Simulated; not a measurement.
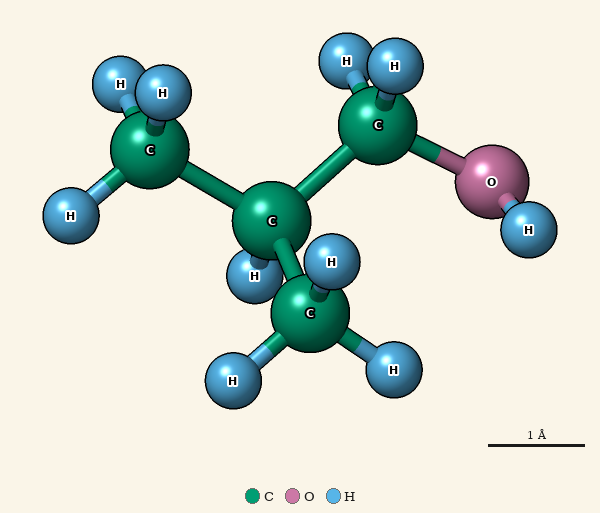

Fig. 1: The structure as given in the input (ball-and-stick view, seen at a tilt). Bond lengths as drawn: C–C 1.52 Å, C–H 1.09 to 1.10 Å, C–O 1.41 Å and H–O 0.96 Å.

**Geometry relaxation of C4H10O**

C4H10O, SMILES CC(C)CO, computed with HF/STO-3G, RHF.

The geometry comes from this level: PBE0-D4/def2-TZVP. Figures and captions count atoms from 1; the log counts them from 0 in places.

### The input
```yaml
crystal:
  periodic: [false, false, false]
  atoms:
    - {symbol: C, position_ang: [-0.894400, -0.093100, 1.101200]}
    - {symbol: C, position_ang: [0.344700, 0.123400, 0.245900]}
    - {symbol: C, position_ang: [1.128800, -1.169000, 0.078800]}
    - {symbol: C, position_ang: [-0.012300, 0.687300, -1.122400]}
    - {symbol: O, position_ang: [-0.647600, 1.946300, -1.078300]}
    - {symbol: H, position_ang: [-1.432100, 0.840900, 1.285900]}
    - {symbol: H, position_ang: [-0.631200, -0.507000, 2.077500]}
    - {symbol: H, position_ang: [-1.582400, -0.796400, 0.619200]}
    - {symbol: H, position_ang: [0.983900, 0.863600, 0.742600]}
    - {symbol: H, position_ang: [2.031500, -1.015500, -0.518300]}
    - {symbol: H, position_ang: [0.523400, -1.931600, -0.421700]}
    - {symbol: H, position_ang: [1.433000, -1.573600, 1.046800]}
    - {symbol: H, position_ang: [0.899800, 0.836400, -1.706300]}
    - {symbol: H, position_ang: [-0.629200, -0.045900, -1.666100]}
    - {symbol: H, position_ang: [-1.515900, 1.834100, -0.684800]}
basis:
  gaussian: {orbitals: STO-3G}
hamiltonian: {xc: hf}
relax: {f_tol: 0.002}
output: {orbitals: {seedname: orbitals}}
```

Run as:
```bash
dft run run.yaml --threads 1 --pin off --max-ram 3480MiB --events-out events.jsonl --progress --plain --runs-dir runs
```

### Log
```
The last accepted step is kept in runs//last_step.txt (removed where the run ends without a failure and the disk answers)
Functional definition: HF
  name "HF"
  exchange = exact_x
  correlation = 0
536 factors; integrals over basis functions are off by at most 1.6e-5 eV
mean field evaluation 1: about -6237.1003 eV, gradient 2.3e1 eV
mean field evaluation 2: about -6237.3736 eV, gradient 2.3e1 eV
mean field evaluation 4: about -6239.2456 eV, gradient 1.3e0 eV
mean field evaluation 8: about -6239.2521 eV, gradient 7.9e-6 eV
mean field -6239.25209000 eV, -229.2882851905 hartree, gradient 4.4e-5 eV, S^2 0.000000; 0 other end points of the search recorded, 0 dependent functions left out
the calculation of the forces begins
reference -6239.25209000 eV, -229.2882851905 hartree; 21, 21 occupied and 14, 14 virtual orbitals, 536 factors
relax step   1: F+E_penalty+E_count = -6239.25209000 eV  Δ(F+E_penalty+E_count) = +0.000e0 eV  max|allowed force component| = 1.735e0 eV/Å  Δτ_max = 0.0000 Å  (27 SCF iters, accepted)
these checks for a lower state are left out or cut short: starts, cluster_reference, orbital_swaps, neighbouring_geometries, increment
536 factors; integrals over basis functions are off by at most 1.5e-5 eV
mean field evaluation 16: about -6239.3666 eV, gradient 2.3e-5 eV
mean field -6239.36662515 eV, -229.2924942796 hartree, gradient 2.3e-5 eV, S^2 0.000000; 0 other end points of the search recorded, 0 dependent functions left out
the calculation of the forces begins
reference -6239.36662515 eV, -229.2924942796 hartree; 21, 21 occupied and 14, 14 virtual orbitals, 536 factors
relax step   2: F+E_penalty+E_count = -6239.36662515 eV  Δ(F+E_penalty+E_count) = -1.145e-1 eV  max|allowed force component| = 3.940e-1 eV/Å  Δτ_max = 0.0611 Å  (22 SCF iters, accepted)
these checks for a lower state are left out or cut short: starts, cluster_reference, orbital_swaps, neighbouring_geometries, increment
536 factors; integrals over basis functions are off by at most 1.6e-5 eV
mean field -6239.37139638 eV, -229.2926696192 hartree, gradient 2.3e-5 eV, S^2 0.000000; 0 other end points of the search recorded, 0 dependent functions left out
the calculation of the forces begins
reference -6239.37139638 eV, -229.2926696192 hartree; 21, 21 occupied and 14, 14 virtual orbitals, 536 factors
relax step   3: F+E_penalty+E_count = -6239.37139638 eV  Δ(F+E_penalty+E_count) = -4.771e-3 eV  max|allowed force component| = 1.417e-1 eV/Å  Δτ_max = 0.0294 Å  (23 SCF iters, accepted)
these checks for a lower state are left out or cut short: starts, cluster_reference, orbital_swaps, neighbouring_geometries, increment
536 factors; integrals over basis functions are off by at most 1.6e-5 eV
mean field -6239.37234494 eV, -229.2927044781 hartree, gradient 2.3e-5 eV, S^2 0.000000; 0 other end points of the search recorded, 0 dependent functions left out
the calculation of the forces begins
reference -6239.37234494 eV, -229.2927044781 hartree; 21, 21 occupied and 14, 14 virtual orbitals, 536 factors
relax step   4: F+E_penalty+E_count = -6239.37234494 eV  Δ(F+E_penalty+E_count) = -9.486e-4 eV  max|allowed force component| = 2.761e-2 eV/Å  Δτ_max = 0.0089 Å  (23 SCF iters, accepted)
these checks for a lower state are left out or cut short: starts, cluster_reference, orbital_swaps, neighbouring_geometries, increment
536 factors; integrals over basis functions are off by at most 1.6e-5 eV
mean field evaluation 32: about -6239.1081 eV, gradient 1.3e-3 eV
mean field -6239.37243316 eV, -229.2927077199 hartree, gradient 2.3e-5 eV, S^2 0.000000; 0 other end points of the search recorded, 0 dependent functions left out
the calculation of the forces begins
reference -6239.37243316 eV, -229.2927077199 hartree; 21, 21 occupied and 14, 14 virtual orbitals, 536 factors
relax step   5: F+E_penalty+E_count = -6239.37243316 eV  Δ(F+E_penalty+E_count) = -8.822e-5 eV  max|allowed force component| = 3.426e-2 eV/Å  Δτ_max = 0.0129 Å  (23 SCF iters, accepted)
these checks for a lower state are left out or cut short: starts, cluster_reference, orbital_swaps, neighbouring_geometries, increment
536 factors; integrals over basis functions are off by at most 1.5e-5 eV
mean field -6239.37260711 eV, -229.2927141127 hartree, gradient 2.3e-5 eV, S^2 0.000000; 0 other end points of the search recorded, 0 dependent functions left out
the calculation of the forces begins
reference -6239.37260711 eV, -229.2927141127 hartree; 21, 21 occupied and 14, 14 virtual orbitals, 536 factors
relax step   6: F+E_penalty+E_count = -6239.37260711 eV  Δ(F+E_penalty+E_count) = -1.740e-4 eV  max|allowed force component| = 1.553e-2 eV/Å  Δτ_max = 0.0201 Å  (23 SCF iters, accepted)
these checks for a lower state are left out or cut short: starts, cluster_reference, orbital_swaps, neighbouring_geometries, increment
536 factors; integrals over basis functions are off by at most 1.5e-5 eV
mean field -6239.37265415 eV, -229.2927158415 hartree, gradient 2.3e-5 eV, S^2 0.000000; 0 other end points of the search recorded, 0 dependent functions left out
the calculation of the forces begins
reference -6239.37265415 eV, -229.2927158415 hartree; 21, 21 occupied and 14, 14 virtual orbitals, 536 factors
relax step   7: F+E_penalty+E_count = -6239.37265415 eV  Δ(F+E_penalty+E_count) = -4.704e-5 eV  max|allowed force component| = 6.252e-3 eV/Å  Δτ_max = 0.0144 Å  (23 SCF iters, accepted)
these checks for a lower state are left out or cut short: starts, cluster_reference, orbital_swaps, neighbouring_geometries, increment
536 factors; integrals over basis functions are off by at most 1.5e-5 eV
mean field -6239.37265762 eV, -229.2927159688 hartree, gradient 2.3e-5 eV, S^2 0.000000; 0 other end points of the search recorded, 0 dependent functions left out
the calculation of the forces begins
reference -6239.37265762 eV, -229.2927159688 hartree; 21, 21 occupied and 14, 14 virtual orbitals, 536 factors
relax step   8: F+E_penalty+E_count = -6239.37265762 eV  Δ(F+E_penalty+E_count) = -3.465e-6 eV  max|allowed force component| = 1.426e-3 eV/Å  Δτ_max = 0.0019 Å  (24 SCF iters, accepted)
536 factors; integrals over basis functions are off by at most 1.5e-5 eV
mean field evaluation 64: about -6239.3727 eV, gradient 2.3e-5 eV
```

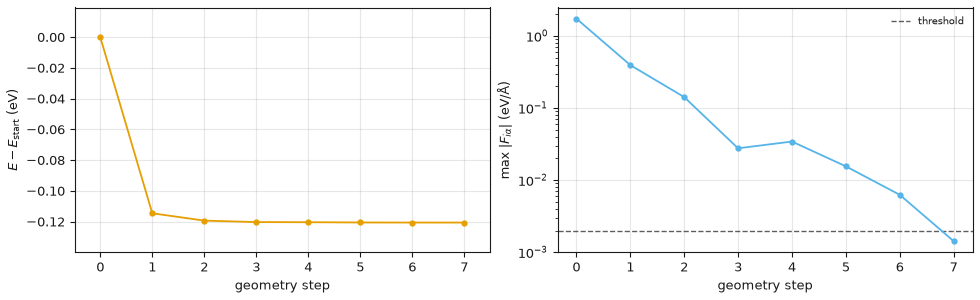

Fig. 2: Progress of the relaxation, step by step (the first geometry is step 0 here and step 1 in the log).

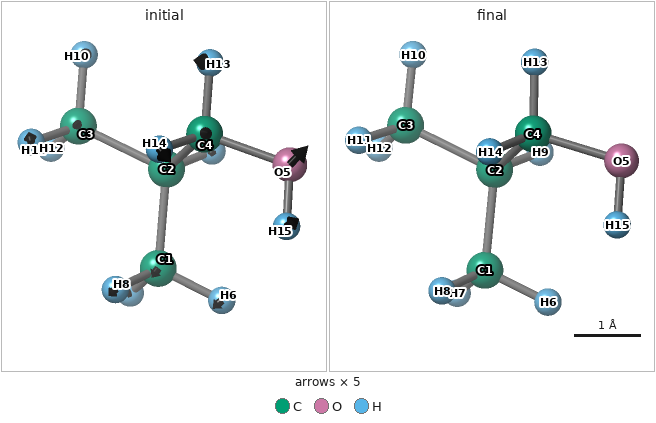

Fig. 3: Before (left) and after (right) the relaxation, at one scale (ball-and-stick view, seen at a tilt). The black arrows give the displacements, magnified 5 times. The energy falls by 0.121 eV in 7 geometry steps. The largest force component goes from 1.7 to 0.0014 eV/Å. The largest move after the best rigid fit is that of O5, 0.083 Å. Largest moves by element: O 0.083 Å, H 0.067 Å, C 0.037 Å. Among the contacts that change: C2–C4 1.522 → 1.559 Å, O5–H15 0.960 → 0.990 Å, C1–C2 1.521 → 1.546 Å, C2–C3 1.521 → 1.545 Å. Among the angles that change: C4–O5–H15 108.4° → 104.3°. (Atoms are counted from 1 in the order of the input.)

```
mean field -6239.37265762 eV, -229.2927159688 hartree, gradient 2.3e-5 eV, S^2 0.000000; 1 other end points of the search recorded, 0 dependent functions left out
the calculation of the forces begins
reference -6239.37265762 eV, -229.2927159688 hartree; 21, 21 occupied and 14, 14 virtual orbitals, 536 factors
Total energy: -6239.37265762 eV, -229.2927159688 hartree
Atom 0 at    -0.914457    -0.114848     1.120677 Å, force    -0.000465    -0.000147    -0.000846 eV/Å
Atom 1 at     0.338692     0.125033     0.248311 Å, force     0.001307    -0.000286     0.000384 eV/Å
Atom 2 at     1.150051    -1.179437     0.086384 Å, force    -0.000382    -0.000636     0.000338 eV/Å
Atom 3 at    -0.029486     0.695654    -1.154462 Å, force    -0.000589     0.001426    -0.000018 eV/Å
Atom 4 at    -0.608445     2.006516    -1.119491 Å, force     0.000107    -0.000423     0.000162 eV/Å
Atom 5 at    -1.452422     0.811276     1.298738 Å, force     0.000154     0.000236    -0.000346 eV/Å
Atom 6 at    -0.629475    -0.523762     2.084972 Å, force     0.000399     0.000061    -0.000139 eV/Å
Atom 7 at    -1.589910    -0.817485     0.641112 Å, force    -0.000308    -0.000271     0.000139 eV/Å
Atom 8 at     0.967105     0.861952     0.749127 Å, force    -0.000008     0.000533    -0.000511 eV/Å
Atom 9 at     2.051299    -1.001108    -0.492307 Å, force    -0.000157     0.000262     0.000092 eV/Å
Atom 10 at     0.561931    -1.937027    -0.423322 Å, force     0.000100    -0.000281    -0.000105 eV/Å
Atom 11 at     1.440059    -1.570585     1.056760 Å, force     0.000034    -0.000165    -0.000052 eV/Å
Atom 12 at     0.885925     0.783930    -1.745947 Å, force     0.000528    -0.000350     0.000239 eV/Å
Atom 13 at    -0.685595    -0.015317    -1.671789 Å, force     0.000049    -0.000444     0.000484 eV/Å
Atom 14 at    -1.485271     1.875107    -0.678763 Å, force    -0.000770     0.000485     0.000179 eV/Å
Dipole moment:    -0.112491    -0.266886     0.133378 e Å
```

### Trajectory as extended XYZ (Å, eV, eV/Å), 8 frames, from step=1 to step=8
```
15
Properties=species:S:1:pos:R:3:forces:R:3 step=1 energy=-6239.25209
C    -0.8944   -0.0931    1.1012   -1.1818  -0.3291   0.8608
C     0.3447    0.1234    0.2459    0.8524   0.6481   0.8024
C     1.1288   -1.1690    0.0788    0.6820  -1.2791  -0.0955
C    -0.0123    0.6873   -1.1224   -0.5283  -0.4060  -1.2419
O    -0.6476    1.9463   -1.0783    1.5330   1.7354  -0.9945
H    -1.4321    0.8409    1.2859    0.1957  -0.2759  -0.1334
H    -0.6312   -0.5070    2.0775    0.0018   0.0983  -0.3039
H    -1.5824   -0.7964    0.6192    0.2371   0.2892   0.1656
H     0.9839    0.8636    0.7426   -0.1595  -0.2604  -0.0642
H     2.0315   -1.0155   -0.5183   -0.2872   0.0282   0.1777
H     0.5234   -1.9316   -0.4217    0.1840   0.2951   0.1585
H     1.4330   -1.5736    1.0468   -0.0873   0.1500  -0.2382
H     0.8998    0.8364   -1.7063    0.0458  -0.0476   0.0268
H    -0.6292   -0.0459   -1.6661    0.1457   0.0532   0.0609
H    -1.5159    1.8341   -0.6848   -1.6334  -0.6994   0.8188
15
Properties=species:S:1:pos:R:3:forces:R:3 step=2 energy=-6239.36662
C    -0.9039   -0.1077    1.1248   -0.2142  -0.0129   0.0973
C     0.3425    0.1244    0.2470    0.0717   0.0771   0.2520
C     1.1397   -1.1846    0.0866    0.1083  -0.1733  -0.1422
C    -0.0235    0.7050   -1.1473    0.1029  -0.2723  -0.2701
O    -0.6360    1.9927   -1.1163   -0.0186   0.3940  -0.0254
H    -1.4312    0.8223    1.3144    0.0136   0.0116  -0.0114
H    -0.6217   -0.5277    2.0858    0.0301   0.0109  -0.0388
H    -1.5937   -0.7978    0.6464    0.0260   0.0027  -0.0086
H     0.9799    0.8511    0.7514   -0.0101   0.0261  -0.0146
H     2.0368   -1.0191   -0.5028   -0.0052   0.0096   0.0046
H     0.5416   -1.9406   -0.4145    0.0008   0.0147   0.0080
H     1.4388   -1.5783    1.0536   -0.0312   0.0517   0.0064
H     0.8980    0.8320   -1.7226    0.0285  -0.0320   0.0239
H    -0.6394   -0.0234   -1.6914   -0.0394   0.0383   0.0552
H    -1.5279    1.8516   -0.7152   -0.0630  -0.1462   0.0637
15
Properties=species:S:1:pos:R:3:forces:R:3 step=3 energy=-6239.37140
C    -0.9138   -0.1032    1.1243    0.0771  -0.0296  -0.0212
C     0.3436    0.1257    0.2534   -0.0231  -0.0240  -0.1417
C     1.1450   -1.1843    0.0795   -0.0271   0.0271   0.1148
C    -0.0190    0.6990   -1.1507   -0.0115  -0.0030   0.0687
O    -0.6305    1.9940   -1.1100   -0.0955   0.0401   0.0000
H    -1.4402    0.8285    1.3061    0.0051   0.0089   0.0053
H    -0.6317   -0.5197    2.0857   -0.0115  -0.0047   0.0219
H    -1.5974   -0.7958    0.6424   -0.0072  -0.0112  -0.0094
H     0.9781    0.8563    0.7551    0.0086   0.0023   0.0096
H     2.0415   -1.0127   -0.5082    0.0013   0.0175  -0.0031
H     0.5471   -1.9388   -0.4226   -0.0144  -0.0011  -0.0076
H     1.4416   -1.5744    1.0478    0.0216  -0.0388   0.0045
H     0.9025    0.8149   -1.7286   -0.0225  -0.0076   0.0068
H    -0.6507   -0.0251   -1.6807    0.0067   0.0217  -0.0065
H    -1.5163    1.8356   -0.6934    0.0923   0.0023  -0.0422
15
Properties=species:S:1:pos:R:3:forces:R:3 step=4 energy=-6239.37234
C    -0.9109   -0.1074    1.1233    0.0144   0.0110  -0.0120
C     0.3431    0.1257    0.2500   -0.0124  -0.0069  -0.0038
C     1.1448   -1.1848    0.0847   -0.0017   0.0276  -0.0095
C    -0.0220    0.7016   -1.1521    0.0027  -0.0149   0.0198
O    -0.6295    1.9997   -1.1139   -0.0027  -0.0160   0.0076
H    -1.4379    0.8238    1.3075   -0.0069  -0.0023   0.0047
H    -0.6276   -0.5248    2.0843   -0.0024  -0.0011   0.0033
H    -1.5945   -0.8002    0.6410   -0.0023  -0.0011  -0.0002
H     0.9770    0.8568    0.7522    0.0004   0.0033   0.0020
H     2.0423   -1.0128   -0.5016    0.0055  -0.0061  -0.0006
H     0.5477   -1.9393   -0.4188    0.0000  -0.0040  -0.0022
H     1.4402   -1.5758    1.0535   -0.0015   0.0008   0.0021
H     0.8983    0.8133   -1.7321   -0.0064  -0.0025  -0.0013
H    -0.6571   -0.0196   -1.6815   -0.0016   0.0085  -0.0054
H    -1.5139    1.8436   -0.6965    0.0148   0.0036  -0.0045
15
Properties=species:S:1:pos:R:3:forces:R:3 step=5 energy=-6239.37243
C    -0.9119   -0.1090    1.1224    0.0170   0.0089  -0.0118
C     0.3422    0.1257    0.2496   -0.0154  -0.0107  -0.0050
C     1.1457   -1.1838    0.0850   -0.0013   0.0276  -0.0095
C    -0.0235    0.7004   -1.1528   -0.0009  -0.0100   0.0212
O    -0.6257    2.0009   -1.1161    0.0343  -0.0072  -0.0082
H    -1.4425    0.8205    1.3037   -0.0072   0.0056   0.0070
H    -0.6281   -0.5229    2.0847   -0.0008  -0.0022   0.0077
H    -1.5928   -0.8053    0.6417   -0.0038  -0.0058  -0.0053
H     0.9747    0.8579    0.7516    0.0030   0.0049   0.0038
H     2.0434   -1.0106   -0.5007    0.0057  -0.0056   0.0007
H     0.5501   -1.9391   -0.4190   -0.0016  -0.0038  -0.0028
H     1.4408   -1.5745    1.0540   -0.0010   0.0018   0.0028
H     0.8958    0.8078   -1.7349    0.0021  -0.0023  -0.0044
H    -0.6619   -0.0194   -1.6797   -0.0079   0.0062  -0.0070
H    -1.5062    1.8513   -0.6896   -0.0221  -0.0073   0.0108
15
Properties=species:S:1:pos:R:3:forces:R:3 step=6 energy=-6239.37261
C    -0.9135   -0.1122    1.1215    0.0019  -0.0018  -0.0045
C     0.3399    0.1255    0.2489   -0.0002  -0.0038   0.0017
C     1.1479   -1.1810    0.0856   -0.0010   0.0036  -0.0024
C    -0.0267    0.6975   -1.1539    0.0002  -0.0022   0.0030
O    -0.6162    2.0035   -1.1190    0.0155   0.0068  -0.0034
H    -1.4489    0.8150    1.3011   -0.0008   0.0042   0.0011
H    -0.6289   -0.5232    2.0849    0.0005  -0.0008   0.0025
H    -1.5911   -0.8125    0.6415   -0.0016  -0.0022  -0.0017
H     0.9702    0.8601    0.7506    0.0001   0.0042  -0.0022
H     2.0472   -1.0054   -0.4971    0.0001  -0.0006   0.0019
H     0.5560   -1.9378   -0.4207    0.0012  -0.0012  -0.0007
H     1.4410   -1.5716    1.0553   -0.0005   0.0009   0.0001
H     0.8908    0.7946   -1.7407    0.0030  -0.0030  -0.0024
H    -0.6744   -0.0176   -1.6761   -0.0035   0.0007   0.0009
H    -1.4934    1.8649   -0.6820   -0.0149  -0.0047   0.0061
15
Properties=species:S:1:pos:R:3:forces:R:3 step=7 energy=-6239.37265
C    -0.9146   -0.1148    1.1203   -0.0003  -0.0006   0.0036
C     0.3387    0.1252    0.2482    0.0000  -0.0005  -0.0001
C     1.1500   -1.1794    0.0864    0.0008   0.0002   0.0011
C    -0.0294    0.6956   -1.1545   -0.0031   0.0008  -0.0063
O    -0.6088    2.0063   -1.1200   -0.0013  -0.0026   0.0033
H    -1.4528    0.8112    1.2984    0.0010  -0.0002  -0.0007
H    -0.6296   -0.5236    2.0846   -0.0009   0.0000   0.0000
H    -1.5900   -0.8176    0.6408    0.0013   0.0005  -0.0003
H     0.9670    0.8622    0.7490   -0.0001  -0.0015   0.0008
H     2.0510   -1.0013   -0.4928   -0.0003   0.0004   0.0004
H     0.5616   -1.9373   -0.4227    0.0000   0.0012   0.0003
H     1.4405   -1.5701    1.0568   -0.0001  -0.0004  -0.0002
H     0.8862    0.7840   -1.7458   -0.0027   0.0003   0.0005
H    -0.6853   -0.0157   -1.6717    0.0020   0.0022   0.0008
H    -1.4846    1.8752   -0.6770    0.0037   0.0001  -0.0032
15
Properties=species:S:1:pos:R:3:forces:R:3 step=8 energy=-6239.37266
C    -0.9145   -0.1148    1.1207   -0.0005  -0.0001  -0.0008
C     0.3387    0.1250    0.2483    0.0013  -0.0003   0.0004
C     1.1501   -1.1794    0.0864   -0.0004  -0.0006   0.0003
C    -0.0295    0.6957   -1.1545   -0.0006   0.0014   0.0000
O    -0.6084    2.0065   -1.1195    0.0001  -0.0004   0.0002
H    -1.4524    0.8113    1.2987    0.0002   0.0002  -0.0003
H    -0.6295   -0.5238    2.0850    0.0004   0.0001  -0.0001
H    -1.5899   -0.8175    0.6411   -0.0003  -0.0003   0.0001
H     0.9671    0.8620    0.7491    0.0000   0.0005  -0.0005
H     2.0513   -1.0011   -0.4923   -0.0002   0.0003   0.0001
H     0.5619   -1.9370   -0.4233    0.0001  -0.0003  -0.0001
H     1.4401   -1.5706    1.0568    0.0000  -0.0002  -0.0001
H     0.8859    0.7839   -1.7459    0.0005  -0.0003   0.0002
H    -0.6856   -0.0153   -1.6718    0.0000  -0.0004   0.0005
H    -1.4853    1.8751   -0.6788   -0.0008   0.0005   0.0002
```

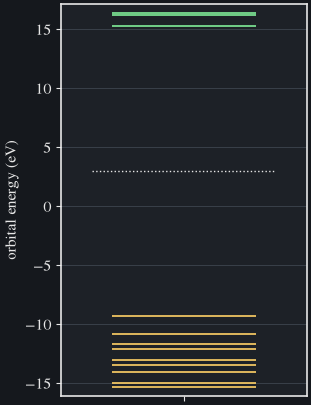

Fig. 4: Orbital energies near the frontier; the dotted line parts filled from empty levels, and levels within 0.02 eV of each other stand side by side. Highest filled −9.34 eV, lowest empty 15.25 eV, 24.59 eV apart.

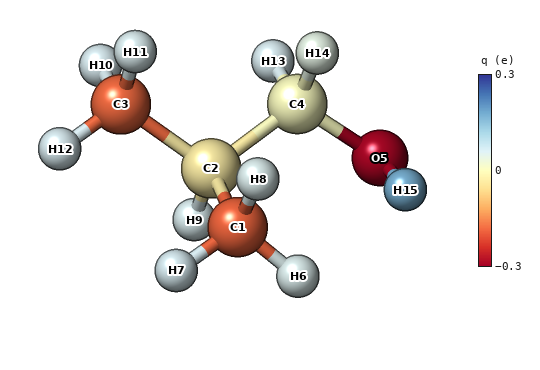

Fig. 5: Mulliken charges, as the colour of each atom (ball-and-stick view, seen at a tilt; atoms are numbered from 1 in the order of the input). By element: C −0.18 to 0.00, O −0.29 and H +0.04 to +0.17 e.

### Results in brief

```tsv
quantity	value
outcome	converged
total energy	−229.292716 hartree
basis functions	35
largest force	0.002 eV/Å
SCF solution under orbital rotations	stable
HOMO	−9.34 eV
LUMO	15.25 eV
dipole moment	1.53 D
hardware	1 thread of Arm Neoverse V2, 128 GiB of memory available, shared host
wall time	8.4 s
peak memory	0.09 GiB
```
